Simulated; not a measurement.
# SnTe: single-point calculation

The run: single-point calculation of SnTe (2 atoms in the cell). Method and program: DFT, r2SCAN, plane waves, PAW, spin-polarised.

The structure was built on a prototype by a generator; it need not be a known phase. Figures and captions count atoms from 1; the log counts them from 0 in places.

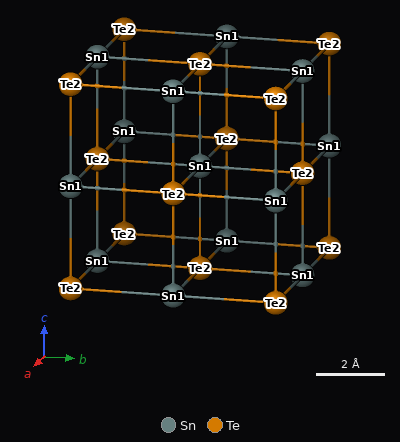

**Figure 1.** The input geometry (ball-and-stick view of the cell 4 times as large as that of the calculation, set on its symmetry axes, seen slightly off an axis; atoms are numbered from 1 in the order of the input).

The input
```yaml
crystal:
  lattice:
    - [0.0, 3.1565012282, 3.1565012282]
    - [3.1565012282, 0.0, 3.1565012282]
    - [3.1565012282, 3.1565012282, 0.0]
  atoms:
    - { symbol: Sn, position: [0.5, 0.5, 0.5], spin: 2.0 }
    - { symbol: Te, position: [0.0, 0.0, 0.0], spin: 1.0 }
basis:
  ecutwfc: 500
  ecutrho_ratio: 4
kpoints:
  mp_grid: { grid: [10, 10, 10], shift: [0.5, 0.5, 0.5] }
hamiltonian:
  xc: r2scan
scf:
  occupations: { method: gaussian, width: 0.05 }
  mixing: { algorithm: anderson, beta: 0.05 }
output:
  forces: true
  stress: true
magnetization:
  spin_polarized: true
```

Hardware: 4 threads of Intel Xeon @ 2.50GHz (Skylake/Cascade Lake), 189 GiB of memory available, shared host.

Run as:
```bash
dft run input.yaml --threads 4 --pin off --max-ram 9216MiB --backend cpu --events-out ev --progress --plain --runs-dir out
```

Log
```
Warning: crystal.symmetry: narrowed to the stabiliser of the k-point mesh — unitary ops 48 → 12; excluded 36 operations that carry a point of the 10×10×10 mesh (shift [0.5, 0.5, 0.5]) off the mesh (the run samples exactly the mesh kpoints.mp_grid names, as under crystal.symmetry.detect: false, and its converged state has the mesh's symmetry, not the crystal's; ε∞, the Born charges and the force constants of a linear response (`dielectric:` by the response, `phonons.method: dfpt`) are averaged over those of the crystal's operations that the state keeps within a tolerance, where `mesh_tensors`, `unaveraged_element` or `gamma_mean_max_change_ev_ang2` stands beside them; a row that `dielectric.field_direction` solves alone is averaged likewise, with nothing beside; a Γ-centred mesh of equal divisions is mapped onto itself by every operation and keeps the whole group, as does a half-shifted one under kpoints.further_shifts: images)
Engine: dft, x86_64-unknown-linux-gnu
Pseudopotentials: kind: paw
Pseudopotential: Sn, paw, valence charge 14, recommended cutoff 500 eV (meta_gga), Sn.paw
Pseudopotential: Te, paw, valence charge 16, recommended cutoff 500 eV (meta_gga), Te.paw
Functional definition: r2SCAN
  parameter k0 = 0.174
  parameter k1 = 0.065
  parameter a1 = 4.9479
  exchange = r2scan_x(k0 = k0, k1 = k1, a1 = a1)
  correlation = r2scan_c
Crystal: 2 atoms, lattice volume = 62.900 Å³
Basis set: ecut = 500 eV, 1639 PW (Γ), exchange–correlation on 144×144×144 points (64 copies of the dense FFT grid, shifted against one another)
Bands: 21, of which v1, the nominal top of the filled ones, is band 15 counted from 1 (14 counted from 0)
Symmetry: 12 space group operations
k-points: 110 of 1000
Non-local potential: Sn, projectors of the file, l = 0: 2, l = 1: 2, l = 2: 2, l = 3: 2
Non-local potential: Te, projectors of the file, l = 0: 2, l = 1: 2, l = 2: 2, l = 3: 2
PAW form: soft (Blöchl's): semilocal exchange-correlation on the pseudo side does not see the compensation charge
PAW frozen core: Sn, regenerated for the run's functional (the file was generated under x = pbe(κ = 0.804, μ = 0.2195149727645171), c = pbe(β = 0.06672455060314922))
PAW frozen core: Te, regenerated for the run's functional (the file was generated under x = pbe(κ = 0.804, μ = 0.2195149727645171), c = pbe(β = 0.06672455060314922))
PAW one-centre angular grid: Sn, 590 points (default); XC on 249 of its mesh's 2787 points in the sphere
PAW one-centre angular grid: Te, 590 points (default); XC on 160 Gauss nodes
Initial density: superposition of atomic densities (chi_scale 0.1, normalization cell)
Starting moments: Σ|m| = 3 μB on 2 of 2 sites
Initial wavefunctions: pseudopotential atomic-orbital guess
Functional: x = r2scan, c = r2scan; τ floored in thin density (d = 2e-4 eV/Å³)
iter 1 solved again at ethr=8.40e-4 eV; its pass at ethr=3.10e-3 eV (dr2=2.52e-1 eV) is discarded
SCF iter   1: F=—  HF=-13033.120723 eV  |F-HF|=—  |Δ(HF+E_count)|=         —  Δρ=7.57e-2 (↑7.57e-2 ↓7.46e-2)  dr2=2.51e-1  dr2_τ=2.38e-2  dr2_m=3.22e0  M=0.012 μB ∫|m|=0.102 μB  β_m=0.05  ethr=8.40e-4  ⟨swp⟩=1.0  Hψ=31132  notcnv=0
preconditioner: auto → Kerker (q_TF=auto, 2.412 Å⁻¹)  [metal: Δε(μ)=0.042 eV  Ē_g=10.864 eV  σ=0.050 eV  W_gap=0.44  n_scr=14 (ndim 8)  ℏωp=14.8 eV  f_vac=0.000  D(μ)=0.17/eV (n_scr^D=0)]
spin=Collinear: Kerker preconditioning applied to the charge; magnetization (m = ρ↑ − ρ↓) channel mixes plain (no charge-response kernel on spin).
SCF iter   2: F=—  HF=-13033.125531 eV  |F-HF|=—  |Δ(HF+E_count)|=   4.81e-3  Δρ=7.19e-2 (↑7.19e-2 ↓7.09e-2)  dr2=2.29e-1  dr2_τ=3.70e-3  dr2_m=2.91e0  M=0.012 μB ∫|m|=0.114 μB  β_m=0.05  ethr=8.38e-4  ⟨swp⟩=2.1  Hψ=5951  notcnv=0  κ⁻¹=1.0e0(r=1)
SCF iter   3: F=—  HF=-13033.201143 eV  |F-HF|=—  |Δ(HF+E_count)|=   7.56e-2  Δρ=6.77e-2 (↑6.77e-2 ↓6.74e-2)  dr2=3.59e-2  dr2_τ=3.41e-3  dr2_m=2.62e0  M=0.010 μB ∫|m|=0.117 μB  β_m=0.05  ethr=7.63e-4  ⟨swp⟩=2.6  Hψ=6361  notcnv=0  κ⁻¹=1.7e-4(r=2)
SCF iter   4: F=—  HF=-13033.286624 eV  |F-HF|=—  |Δ(HF+E_count)|=   8.55e-2  Δρ=6.42e-2 (↑6.40e-2 ↓6.42e-2)  dr2=3.19e-3  dr2_τ=3.09e-3  dr2_m=2.37e0  M=0.009 μB ∫|m|=0.115 μB  β_m=0.05  ethr=1.20e-4  ⟨swp⟩=2.9  Hψ=8066  notcnv=0  defer=49  κ⁻¹=9.5e-6(r=3)
SCF iter   5: F=—  HF=-13033.355287 eV  |F-HF|=—  |Δ(HF+E_count)|=   6.87e-2  Δρ=6.11e-2 (↑6.08e-2 ↓6.11e-2)  dr2=1.89e-3  dr2_τ=2.77e-3  dr2_m=2.14e0  M=0.006 μB ∫|m|=0.110 μB  β_m=0.05  ethr=1.06e-5  ⟨swp⟩=1.5  Hψ=6108  notcnv=0  defer=49  κ⁻¹=5.8e-6(r=4)
SCF iter   6: F=—  HF=-13033.420457 eV  |F-HF|=—  |Δ(HF+E_count)|=   6.52e-2  Δρ=5.80e-2 (↑5.80e-2 ↓5.79e-2)  dr2=3.66e-4  dr2_τ=2.42e-3  dr2_m=1.94e0  M=0.005 μB ∫|m|=0.106 μB  β_m=0.05  ethr=6.29e-6  ⟨swp⟩=2.0  Hψ=8816  notcnv=0  defer=58  κ⁻¹=2.7e-7(r=5)
SCF iter   7: F=—  HF=-13033.473742 eV  |F-HF|=—  |Δ(HF+E_count)|=   5.33e-2  Δρ=5.51e-2 (↑5.51e-2 ↓5.50e-2)  dr2=3.83e-4  dr2_τ=2.27e-3  dr2_m=1.75e0  M=0.004 μB ∫|m|=0.102 μB  β_m=0.05  ethr=1.22e-6  ⟨swp⟩=2.0  Hψ=7259  notcnv=0  defer=58  κ⁻¹=2.7e-7(r=6)
SCF iter   8: F=—  HF=-13033.522553 eV  |F-HF|=—  |Δ(HF+E_count)|=   4.88e-2  Δρ=5.24e-2 (↑5.24e-2 ↓5.24e-2)  dr2=1.11e-4  dr2_τ=2.03e-3  dr2_m=1.58e0  M=0.004 μB ∫|m|=0.098 μB  β_m=0.05  ethr=1.22e-6  ⟨swp⟩=2.2  Hψ=7722  notcnv=0  defer=58  κ⁻¹=1.5e-8(r=7)
SCF iter   9: F=—  HF=-13033.566488 eV  |F-HF|=—  |Δ(HF+E_count)|=   4.39e-2  Δρ=4.98e-2 (↑4.98e-2 ↓4.98e-2)  dr2=4.71e-5  dr2_τ=1.82e-3  dr2_m=1.43e0  M=0.004 μB ∫|m|=0.095 μB  β_m=0.05  ethr=3.69e-7  ⟨swp⟩=2.5  Hψ=7215  notcnv=0  defer=58  κ⁻¹=2.5e-8(r=7)
SCF iter  10: F=—  HF=-13033.606610 eV  |F-HF|=—  |Δ(HF+E_count)|=   4.01e-2  Δρ=4.74e-2 (↑4.73e-2 ↓4.74e-2)  dr2=1.76e-5  dr2_τ=1.67e-3  dr2_m=1.29e0  M=0.004 μB ∫|m|=0.092 μB  β_m=0.05  ethr=1.57e-7  ⟨swp⟩=2.1  Hψ=7702  notcnv=0  defer=58  κ⁻¹=2.1e-8(r=7)
SCF iter  11: F=—  HF=-13033.642482 eV  |F-HF|=—  |Δ(HF+E_count)|=   3.59e-2  Δρ=4.50e-2 (↑4.50e-2 ↓4.50e-2)  dr2=1.16e-5  dr2_τ=1.50e-3  dr2_m=1.17e0  M=0.004 μB ∫|m|=0.088 μB  β_m=0.05  ethr=5.87e-8  ⟨swp⟩=2.7  Hψ=7538  notcnv=0  defer=58  κ⁻¹=2.4e-7(r=7)
SCF iter  12: F=—  HF=-13033.675049 eV  |F-HF|=—  |Δ(HF+E_count)|=   3.26e-2  Δρ=4.28e-2 (↑4.28e-2 ↓4.28e-2)  dr2=3.85e-6  dr2_τ=1.34e-3  dr2_m=1.06e0  M=0.003 μB ∫|m|=0.085 μB  β_m=0.05  ethr=3.87e-8  ⟨swp⟩=2.9  Hψ=7870  notcnv=0  defer=58  κ⁻¹=5.2e-7(r=7)
SCF iter  13: F=—  HF=-13033.704417 eV  |F-HF|=—  |Δ(HF+E_count)|=   2.94e-2  Δρ=4.07e-2 (↑4.07e-2 ↓4.07e-2)  dr2=1.81e-6  dr2_τ=1.22e-3  dr2_m=9.55e-1  M=0.003 μB ∫|m|=0.082 μB  β_m=0.05  ethr=1.28e-8  ⟨swp⟩=3.0  Hψ=8705  notcnv=0  defer=58  κ⁻¹=3.6e-7(r=7)
SCF iter  14: F=—  HF=-13033.731002 eV  |F-HF|=—  |Δ(HF+E_count)|=   2.66e-2  Δρ=3.87e-2 (↑3.87e-2 ↓3.87e-2)  dr2=2.97e-6  dr2_τ=1.10e-3  dr2_m=8.63e-1  M=0.002 μB ∫|m|=0.079 μB  β_m=0.05  ethr=6.02e-9  ⟨swp⟩=3.0  Hψ=8702  notcnv=0  defer=58  κ⁻¹=6.8e-6(r=7)
SCF iter  15: F=—  HF=-13033.755031 eV  |F-HF|=—  |Δ(HF+E_count)|=   2.40e-2  Δρ=3.68e-2 (↑3.68e-2 ↓3.68e-2)  dr2=5.32e-6  dr2_τ=9.87e-4  dr2_m=7.81e-1  M=0.002 μB ∫|m|=0.077 μB  β_m=0.05  ethr=6.02e-9  ⟨swp⟩=3.0  Hψ=8733  notcnv=0  defer=58
Mixer restart at iter 15: flushing history
spin-set hold released at iteration 15 (site moments' squared step at or under half its running peak, from the soft ceiling on): the magnetisation degrees of freedom join the quasi-Newton model from the next iteration; the mixer history was flushed
SCF iter  16: F=—  HF=-13033.776807 eV  |F-HF|=—  |Δ(HF+E_count)|=   2.18e-2  Δρ=3.50e-2 (↑3.50e-2 ↓3.50e-2)  dr2=6.67e-6  dr2_τ=8.95e-4  dr2_m=7.06e-1  M=0.001 μB ∫|m|=0.074 μB  β_m=0.08  ethr=6.02e-9  ⟨swp⟩=3.0  Hψ=8677  notcnv=0  defer=58  κ⁻¹=1.0e0(r=1)
SCF iter  17: F=—  HF=-13033.981775 eV  |F-HF|=—  |Δ(HF+E_count)|=   2.05e-1  Δρ=4.78e-4 (↑4.78e-4 ↓4.02e-4)  dr2=1.45e-5  dr2_τ=5.81e-7  dr2_m=1.11e-4  M=0.000 μB ∫|m|=0.023 μB  β_m=0.05  ethr=6.02e-9  ⟨swp⟩=5.1  Hψ=15524  notcnv=0  defer=64  κ⁻¹=1.4e-6(r=2)
SCF iter  18: F=—  HF=-13033.981805 eV  |F-HF|=—  |Δ(HF+E_count)|=   3.03e-5  Δρ=4.60e-4 (↑4.60e-4 ↓3.84e-4)  dr2=1.36e-5  dr2_τ=4.74e-7  dr2_m=1.02e-4  M=0.000 μB ∫|m|=0.022 μB  β_m=0.05  ethr=6.02e-9  ⟨swp⟩=2.2  Hψ=7072  notcnv=0  defer=142  κ⁻¹=1.8e-7(r=3)
SCF iter  19: F=—  HF=-13033.982253 eV  |F-HF|=—  |Δ(HF+E_count)|=   4.48e-4  Δρ=1.91e-4 (↑1.91e-4 ↓1.54e-4)  dr2=2.70e-6  dr2_τ=2.26e-7  dr2_m=1.71e-5  M=0.000 μB ∫|m|=0.012 μB  β_m=0.05  ethr=6.02e-9  ⟨swp⟩=3.8  Hψ=8964  notcnv=0  defer=142  κ⁻¹=3.6e-8(r=4)
SCF iter  20: F=—  HF=-13033.982347 eV  |F-HF|=—  |Δ(HF+E_count)|=   9.42e-5  Δρ=8.87e-5 (↑8.87e-5 ↓8.60e-5)  dr2=3.59e-7  dr2_τ=4.21e-8  dr2_m=4.35e-6  M=0.000 μB ∫|m|=0.007 μB  β_m=0.05  ethr=6.02e-9  ⟨swp⟩=3.0  Hψ=8624  notcnv=0  defer=142  κ⁻¹=2.4e-8(r=5)
SCF iter  21: F=—  HF=-13033.982353 eV  |F-HF|=—  |Δ(HF+E_count)|=   5.05e-6  Δρ=8.04e-5 (↑8.04e-5 ↓7.86e-5)  dr2=2.88e-7  dr2_τ=3.12e-8  dr2_m=3.60e-6  M=0.000 μB ∫|m|=0.006 μB  β_m=0.05  ethr=1.20e-9  ⟨swp⟩=2.0  Hψ=6444  notcnv=0  defer=144  κ⁻¹=1.1e-8(r=6)
SCF iter  22: F=—  HF=-13033.982382 eV  |F-HF|=—  |Δ(HF+E_count)|=   2.93e-5  Δρ=1.91e-5 (↑1.48e-5 ↓1.91e-5)  dr2=2.29e-8  dr2_τ=2.83e-9  dr2_m=1.59e-7  M=-0.000 μB ∫|m|=0.001 μB  β_m=0.05  ethr=3.33e-10  ⟨swp⟩=3.3  Hψ=19878  notcnv=0  κ⁻¹=5.8e-10(r=7)
SCF iter  23: F=—  HF=-13033.982383 eV  |F-HF|=—  |Δ(HF+E_count)|=   7.51e-7  Δρ=1.77e-5 (↑1.43e-5 ↓1.77e-5)  dr2=2.72e-8  dr2_τ=1.53e-9  dr2_m=1.39e-7  M=-0.000 μB ∫|m|=0.001 μB  β_m=0.05  ethr=7.63e-11  ⟨swp⟩=4.9  Hψ=13887  notcnv=0  κ⁻¹=2.1e-10(r=7)
iter 24 did not close the SCF: its close was put off for a magnetic moment that had not settled (scf_convergence_deferred on its scf_iter line)
SCF iter  24: F=-13033.982383 eV  HF=-13033.982383 eV  |F-HF|=2.19e-7  |Δ(HF+E_count)|=   5.38e-7  Δρ=1.10e-5 (↑8.85e-6 ↓1.10e-5)  dr2=1.28e-8  dr2_τ=7.93e-10  dr2_m=5.55e-8  M=-0.000 μB ∫|m|=0.000 μB  β_m=0.05  ethr=7.63e-11  ⟨swp⟩=5.0  Hψ=13813  notcnv=0  κ⁻¹=1.7e-7(r=7)
iter 25 did not close the SCF: its close was put off for a magnetic moment that had not settled (scf_convergence_deferred on its scf_iter line)
SCF iter  25: F=-13033.982383 eV  HF=-13033.982383 eV  |F-HF|=3.38e-9  |Δ(HF+E_count)|=   3.02e-7  Δρ=4.22e-6 (↑3.66e-6 ↓4.22e-6)  dr2=1.66e-8  dr2_τ=5.22e-11  dr2_m=6.36e-9  M=-0.000 μB ∫|m|=0.000 μB  β_m=0.05  ethr=4.26e-11  ⟨swp⟩=2.0  Hψ=14977  notcnv=0  κ⁻¹=9.8e-8(r=7)
iter 26 did not close the SCF: its close was put off for a magnetic moment that had not settled (scf_convergence_deferred on its scf_iter line)
SCF iter  26: F=-13033.982383 eV  HF=-13033.982383 eV  |F-HF|=9.75e-9  |Δ(HF+E_count)|=   7.15e-9  Δρ=3.56e-6 (↑3.41e-6 ↓3.56e-6)  dr2=7.28e-9  dr2_τ=5.28e-11  dr2_m=5.80e-9  M=0.000 μB ∫|m|=0.000 μB  β_m=0.05  ethr=4.26e-11  ⟨swp⟩=1.8  Hψ=14709  notcnv=0  κ⁻¹=1.9e-6(r=7)
iter 27 did not close the SCF: its close was put off for a magnetic moment that had not settled (scf_convergence_deferred on its scf_iter line)
SCF iter  27: F=-13033.982383 eV  HF=-13033.982383 eV  |F-HF|=1.80e-9  |Δ(HF+E_count)|=   2.84e-8  Δρ=1.09e-6 (↑1.09e-6 ↓8.60e-7)  dr2=1.73e-10  dr2_τ=1.21e-11  dr2_m=4.93e-10  M=0.000 μB ∫|m|=0.000 μB  β_m=0.05  ethr=2.43e-11  ⟨swp⟩=1.8  Hψ=14239  notcnv=0  κ⁻¹=4.6e-6(r=7)
iter 28 did not close the SCF: its close was put off for a magnetic moment that had not settled (scf_convergence_deferred on its scf_iter line)
SCF iter  28: F=-13033.982383 eV  HF=-13033.982383 eV  |F-HF|=1.71e-10  |Δ(HF+E_count)|=   1.80e-9  Δρ=4.72e-7 (↑4.72e-7 ↓3.04e-7)  dr2=1.30e-10  dr2_τ=1.82e-12  dr2_m=4.68e-11  M=-0.000 μB ∫|m|=0.000 μB  β_m=0.05  ethr=1.00e-12  ⟨swp⟩=1.0  Hψ=13035  notcnv=0  κ⁻¹=4.2e-6(r=7)
iter 29 did not close the SCF: its close was put off for a magnetic moment that had not settled (scf_convergence_deferred on its scf_iter line)
SCF iter  29: F=-13033.982383 eV  HF=-13033.982383 eV  |F-HF|=1.46e-10  |Δ(HF+E_count)|=  7.09e-11  Δρ=4.57e-7 (↑4.57e-7 ↓2.63e-7)  dr2=1.17e-10  dr2_τ=1.51e-12  dr2_m=4.15e-11  M=-0.000 μB ∫|m|=0.000 μB  β_m=0.05  ethr=1.00e-12  ⟨swp⟩=1.0  Hψ=10177  notcnv=0  κ⁻¹=8.5e-7(r=7)
SCF iter  30: F=-13033.982383 eV  HF=-13033.982383 eV  |F-HF|=5.46e-12  |Δ(HF+E_count)|=  2.55e-10  Δρ=1.25e-7 (↑1.17e-7 ↓1.25e-7)  dr2=1.62e-11  dr2_τ=1.47e-13  dr2_m=5.69e-12  M=-0.000 μB ∫|m|=0.000 μB  ethr=1.00e-12  ⟨swp⟩=1.0  Hψ=13148  notcnv=0
SCF 1 converged in 30 iterations: F = -13033.982383 eV  dr2 = 1.62e-11
  greatest PAW one-centre occupation: 0.997 electrons in one spin orbital (limit 2), on the Te atom at site 1 (counted from 0), in its partial waves of l = 2
```

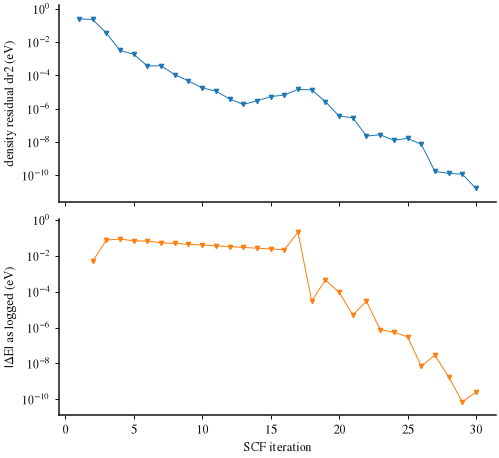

**Figure 2.** Convergence of the self-consistent field: density residual dr2 and size of the energy change against the SCF iteration. The residual comes down, with one marked jump up, by a factor of about 2, at step 17.

```
WARN: the starting moments were not kept: the SCF closed with an absolute magnetisation of 1.5e-6 μB, where they sum to 3 μB in size (2 sites). That is at most 0.1 of that sum. Measured as dr2_m measures the in/out step, that magnetisation stands 1.8e-13 eV from none, at or under the dr2_threshold of 1.0e-7 eV: it is no larger than a step whose dr2_m would equal this threshold. The system may hold no moment; this SCF shows only that its start led to no more than that. To try another start: raise the starting moments (crystal.atoms[].spin, magnetization.per_species, magnetization.initial_magnetization, or on a non-collinear deck that types none of these the spinor_matrix: blocks that start its atoms; where the total moment is fixed, keep their sum and leave initial_magnetization as it is; typed ones take the place of any that the run laid by itself, positive ones on a crystal's lanthanoids without a Hubbard term where scf.initial_density.shell_occupations: [] is typed) or, if the notice of its spin-set hold's release reads "site moments contracting" or "site moments show no strong build", lengthen the hold (scf.mixing.spin_hold: { on: { confirm: 4 } }). Each may lead to a state that holds a moment. A second SCF, from the converged charge density, with the starting moments and any scf.initial_density.shell_occupations laid on it anew, would have followed, and was not run: the deck does not ask for one (magnetization.retry_lost_moments is false, the default). To let it run, set magnetization.retry_lost_moments: true and run the deck again, where that key's refused combinations let it; where memory then withholds it, that run's warning says so.
this state was not tested for a lower state beside it, because the mixer in use, unlike msr1, does not test its closes by its own steps (another_mixer; see scf.mixing.algorithm and scf.lower_state_search)
SCF converged after 30 iterations
Magnetization: -0.0000 μB (15.0000 up, 15.0000 down)
Absolute magnetization: 0.0000 μB (∫|ρ↑−ρ↓|, with the PAW one-centre terms)
Spin contamination: 0.0000 ħ² per cell (⟨S²⟩ above its minimum at these occupations)
Per-site moments (μB) at R_I (Å): [(2.410295730182945e-7, 1.3020567566325), (-5.222596813202808e-7, 1.3020567566325)]
Free energy (F): -13033.982383 eV
Harris-Foulkes:  -13033.982383 eV  (|F-HF|=5.46e-12)
Internal energy: -13033.982383 eV  (E = F + TS)
E sigma→0 (E₀):  -13033.982383 eV
Fermi energy:    9.720076 eV
--- Per-component energies (eV) ---
  E_band       = -377.162861
  E_kinetic    = 365.534203
  E_local      = -2161.346043  (includes V_loc(G=0)·N_el)
  E_nonlocal   = -343.611363
  E_hartree    = 1357.886841
  E_xc         = -490.966312
  E_vxc        = -217.140761  (∫ρ·V_xc dr)
  E_paw        = -8842.246962  (= ΣΔE_a)
  E_vpaw       = -749.751809  (= ΣTr[D̂ρ^β])
  E_aug_tail   = -0.000037  (compensation charges beyond the density's cutoff)
  E_vtau       = 13.379246  (kinetic-family band-sum trace: ∫τ·v_τ [+ j·A + Jᵃ·Aᵃ] dr)
  E_ewald      = -2920.252886
  E_core_change = 1.020175  (= ΣΔE_core)
  E_smearing   = -0.000000  (= −TS)
  E_closure    = -0.000000  (closes the sum)
  Σ components = -13033.982383   (vs F -13033.982383, Δ=0.00e0)
--- Forces (eV/Å), atoms counted from 1 ---
  atom   1  Sn     0.00000000    -0.00000000     0.00000000
  atom   2  Te    -0.00000000     0.00000000     0.00000000
  max |Σ_I F_I| component: 4.15e-29 eV/Å
--- Stress (GPa, compression-positive) ---
        1.240114      -0.003050      -0.003050
       -0.003050       1.240114      -0.003050
       -0.003050      -0.003050       1.240114
  P = ⅓ Tr σ = 1.2401 GPa (12.401 kbar)
```

Results in brief

- outcome: converged
- space group (tolerance 0.01 Å): Fm-3m (225)
- electrons treated: 30
- free energy: −13033.9824 eV
- Fermi energy: 9.720 eV
- net moment of the cell: 0.00 μB
- integrated absolute moment: 0.00 μB
- pressure: 1.24 GPa
- largest force (length of the vector): under 0.001 eV/Å
- wall time: 54 s (CPU time 3.2 min)
- peak memory: 0.81 GiB

Settings chosen away from the usual ones: magnetization = {"spin_polarized": true}, scf.mixing.algorithm = "anderson", scf.mixing.beta = 0.05, kpoints.mp_grid.shift = [0.5, 0.5, 0.5]. The program warns: some starting moments were not kept; the state was not tested for a lower one; the k-point mesh lowers the symmetry that the run can use.
